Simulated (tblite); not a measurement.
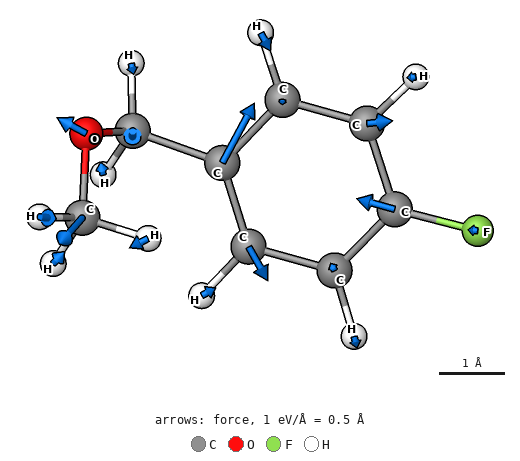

Starting geometry of C8H9FO with the computed forces as blue arrows. A ball-and-stick model, seen face on.

Theory: GFN2-xTB geometry optimisation, gas phase (tblite). 

Is this structure relaxed? If not, where do the atoms go?

It isn't relaxed: the largest force vector, on a C atom, is 2.16 eV/Å. The final displacements have little in common with the starting forces (cosine between the two patterns 0.07). An H atom moves most after the best rigid fit: 1.00 Å. By element the largest moves are H 1.00 Å, C 0.61 Å, O 0.29 Å, F 0.14 Å. Some distances before and after: C–H 1.125 → 1.088 Å, C–O 1.381 → 1.409 Å, C–C 1.363 → 1.388 Å, C–C 1.493 → 1.511 Å. Among the angles between lasting bonds that change: O–C–C 108.9° → 113.5°, C–C–C 118.0° → 121.9°, C–C–C 115.7° → 119.5°. Among other motions, torsion angles change about C–C by about 45°. After 140 geometry steps the energy has fallen by 33.6 kJ/mol. The run took 0.89 s on 1 thread of Arm Neoverse V2, with other jobs on the host.
